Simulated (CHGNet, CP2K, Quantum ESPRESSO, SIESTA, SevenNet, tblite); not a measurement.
# A vacancy of Hf in twisted h-BP/Hf2CO2 MXene bilayer, 38.21° (49 atoms): do the methods agree on the site?

At which of several sites of twisted h-BP/Hf2CO2 MXene bilayer, 38.21° (49 atoms) does a vacancy of Hf cost least, and do cheaper methods find the same site as plane waves?

Results are calculated, not measured.

## 1. The cell

The cell holds 49 atoms (7 B, 7 P, 7 C, 14 Hf and 14 O), with edges of 8.57, 8.57 and 19.75 Å. Recipe: h-BP (a = 3.21 Å) under Hf2CO2 MXene (a = 3.27 Å), bilayer, commensurate cell of 7 unit cells a layer, twist 38.21 deg, both strained to the mean lattice constant; facing planes 3.17 Å apart; 12 Å of vacuum; layers as built, displaced by a Gaussian of 0.01 Å. Then the atoms were relaxed with SevenNet 0 in the fixed cell. Regions: layer 1, 14 atoms; layer 2, 35 atoms.

## 2. The reference input

Quantum ESPRESSO 7.5: Kohn-Sham DFT, PBE+D3(BJ), SSSP efficiency 1.3.0 pseudopotentials, plane waves. Its input, pw.in, for the unchanged cell:

```
&control
  calculation = 'scf'
  pseudo_dir = './pseudo'
  outdir = './tmp'
  disk_io = 'none'
  tprnfor = .true.
/
&system
  ibrav = 0
  nat = 49
  ntyp = 5
  ecutwfc = 60
  ecutrho = 480
  nosym = .true.
  occupations = 'smearing'
  smearing = 'fd'
  degauss = 0.003675
  vdw_corr = 'dft-d3'
  dftd3_version = 4
  dftd3_threebody = .false.
/
&electrons
  conv_thr = 2.4e-07
  electron_maxstep = 100
  mixing_beta = 0.2
  mixing_mode = 'local-TF'
  diagonalization = 'david'
/
ATOMIC_SPECIES
B 10.810 B.upf
P 30.974 P.upf
C 12.011 C.upf
Hf 178.490 Hf.upf
O 15.999 O.upf
CELL_PARAMETERS angstrom
8.57220 0.00000 0.00000
-4.28610 7.42374 0.00000
0.00000 0.00000 19.75000
ATOMIC_POSITIONS crystal
B 0.19051 0.23989 0.27374
P 0.24217 0.04910 0.25900
B 0.33311 0.66659 0.29154
P 0.37798 0.47100 0.30046
[... 43 atom lines left out ...]
O 0.95215 0.76151 0.70744
O 0.90454 0.52330 0.47030
K_POINTS gamma
```

```console
$ OMP_NUM_THREADS=1 pw.x -in pw.in > output.txt
```

Wall time 16 min (1 MPI rank of Arm Neoverse V1, shared host); peak memory 3.4 GiB.

It converged with an r.m.s. force component of 0.32 eV/Å.

## 3. Levels of theory

The levels share the cells and solve them as single points, though not every level runs every cell. CPU time is summed over a level's finished runs, on a host shared with the other runs, so it is rough; the force column is the median over cells of the r.m.s. difference of force components from the reference.

| level | basis or training data | k-points | runs finished | CPU time | peak memory (GiB) | force difference (meV/Å) |
| --- | --- | --- | --- | --- | --- | --- |
| QE, PBE+D3(BJ) | plane waves, SSSP efficiency, 60/480 Ry | Γ | 4 of 4 | 55 min | 3.4 | reference |
| CP2K double zeta, PBE+D3(BJ) | DZVP-MOLOPT-SR, GTH-PBE potentials, 600 Ry | Γ | 3 of 3 | - | - | 150 |
| tblite GFN1-xTB | tight binding with its own dispersion term | Γ | 3 of 3 | - | - | 369 |
| CHGNet 0.3.0 | trained on PBE(+U) plane-wave data | - | 4 of 4 | - | - | 732 |
| SevenNet 0 | trained on PBE(+U) plane-wave data | - | 4 of 4 | - | - | 517 |

The reference's own r.m.s. force component runs from 322 to 587 meV/Å over these cells. SevenNet 0 relaxed the atoms, so in the cells that it relaxed its own forces are small, and its entry isn't an independent test there.

## 4. The sites

Each changed cell was relaxed with SevenNet 0 before the single points. Neighbours are the site's nearest atoms before the change.

```
site  nearest atoms  their mean distance (Å)  atoms within 6 Å  largest move on relaxing (Å)  longest force left in the reference (eV/Å)
Hf17           C3O3                     2.21                62                          0.34                                        1.63
Hf42           C3O3                     2.22                64                          0.36                                        1.69
Hf46           C3O3                     2.21                55                          0.34                                        2.02
```

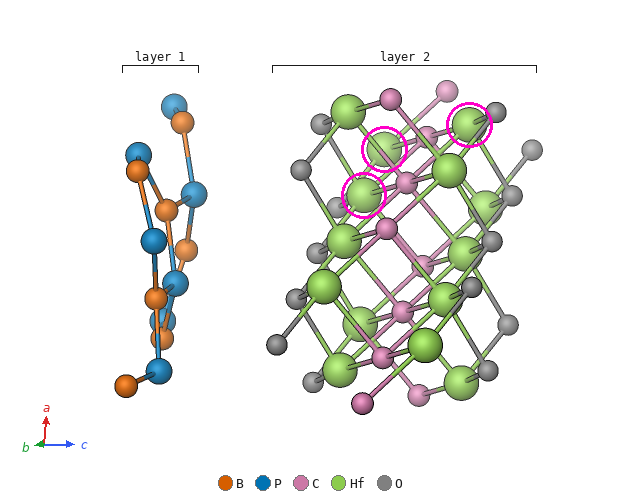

The unchanged cell with the tried sites ringed (boron orange, phosphorus blue, carbon pink, hafnium green, oxygen grey). Some periodic images of atoms are drawn too.

## 5. Site energies

All changed cells hold the same atoms, so within one level their energies compare with no chemical potential. Energies in eV, less that of Hf17, the reference's cheapest site; the last column is the largest deviation from the reference once each row's mean is taken off.

```
                       level  Hf17   Hf42   Hf46  cheapest  largest deviation
              QE, PBE+D3(BJ)  0.00   0.06   0.20      Hf17                  -
CP2K double zeta, PBE+D3(BJ)  0.00   0.05   0.20      Hf17               0.01
             tblite GFN1-xTB  0.00  -0.07   0.10      Hf42               0.08
                CHGNet 0.3.0  0.00  -0.04  -0.17      Hf46               0.22
                  SevenNet 0  0.00  -0.07   0.04      Hf42               0.09
```

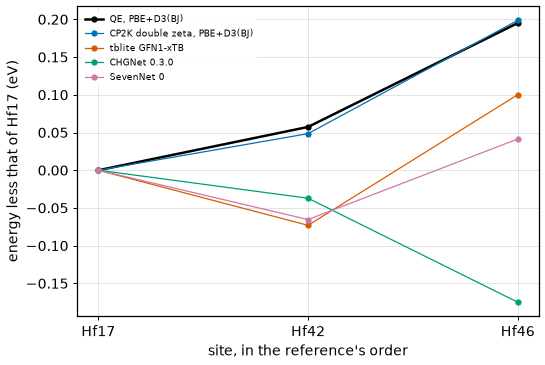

Site energies by level.

## 6. What came out

In the reference the cheapest site is Hf17 (C3O3) and the dearest Hf46 (C3O3), 0.20 eV higher. 1 of the 4 other levels picks the same cheapest site; tblite GFN1-xTB picks Hf42, CHGNet 0.3.0 picks Hf46 and SevenNet 0 picks Hf42. The two cheapest sites lie only 0.057 eV apart in the reference, so their order is fragile.

CP2K double zeta, PBE+D3(BJ) follows the reference most closely (0.01 eV at worst) and CHGNet 0.3.0 least (0.22 eV). The other programs at PBE+D3(BJ) deviate by 0.01 eV at most, the learned potentials by 0.09 to 0.22 eV. The reference's gap of 1.88 eV in the unchanged cell becomes 0.36 eV (Hf17), 0.36 eV (Hf42) and 0.51 eV (Hf46).

Caveats: The geometries are those of SevenNet 0; forces of up to 2.0 eV/Å remain in the reference, so relaxing in DFT would lower the energies, by amounts that can differ from site to site and can change the order. For SevenNet 0 alone these are relaxed energies. Defects interact with their periodic images. Only 3 of the 14 Hf sites are compared. Learned potentials don't solve for electrons, so the charge or spin state of a defect can't be set in them. The reference samples only Γ, in a cell whose shortest periodic width is 7 Å. Spin–orbit coupling is left out, which matters for the levels of the heavy elements. The reference isn't exact: its cutoffs and mesh weren't converged further here, and in our tests on small cells the SSSP efficiency potentials stood apart from two norm-conserving sets for C–F bonds most, for P–O and Y–O bonds less. The learned potentials mimic data converged in k, so the sampling error of the reference's coarse mesh counts against them here, while programs on the same mesh share it. SevenNet 0 has no dispersion term, so gaps between layers after its relaxation can differ from those built and from the real ones. The slab repeats along its normal with no dipole correction. Where levels are smeared, the DFT runs use Fermi–Dirac occupations at 580 K (0.05 eV), and energies are free energies.

[Logs are printed without paths, hosts, clocks, repeated set-up lines and the standing remarks that a program may print on its own settings, such as how far it seeks lower states.]

[Hosts, paths, dates, database ids (printed as entryN), source tags and the programs' standing remarks are cut or masked in the printed files.]
